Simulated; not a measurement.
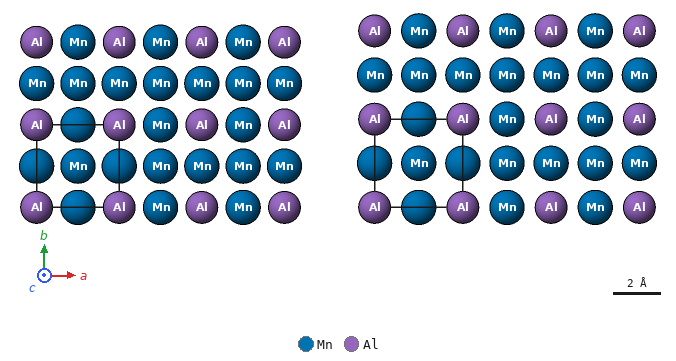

Two geometries of solid Mn3Al (built on the Cu3Au (L1 type) (coarse preliminary run), drawn at one scale. One is the start of a relaxation, the other its converged end. Style: spheres-only. Shown: the cell of the calculation, repeated 3 × 2 × 1 with one cell outlined, along the c axis.

All numbers below come from DFT r2SCAN, scalar-relativistic, plane waves, PAW. Set-up: plane-wave cutoff 500 eV; k-point mesh 6 × 6 × 6; occupations gaussian; smearing width 0.1 eV; collinear spin; cell and atoms relaxed; force threshold 0.04 eV/Å; at most 70 steps.

### Which of the two is the end point?

The right one is the relaxed one. Case: Cu3Au (L1_2) type (Pm-3m, No. 221). No atom moves by more than 0.005 Å relative to the cell. The volume changes by +21.9 %, with a = b = c 3.588 → 3.833 Å (+6.8 %). Among the contacts that change: Mn–Mn 2.537 → 2.711 Å, Al–Mn 2.537 → 2.711 Å. The space group stays Pm-3m (No. 221). The energy falls by 167 meV per atom in 4 accepted moves (6 points after the start). All forces vanish by symmetry, so only the cell relaxes. Pressure: 20.54 GPa at the start and −0.06 GPa at the end. The line search rejected the trial step at point 3 of the run. The SCF was repeated once at an unchanged geometry on a basis and grid sized afresh for the cell, which shifted the energy by 1.9 meV per atom at most. The run took 2.1 min on 1 thread of Arm Neoverse V1, with other jobs on the host, peak memory 0.49 GiB.
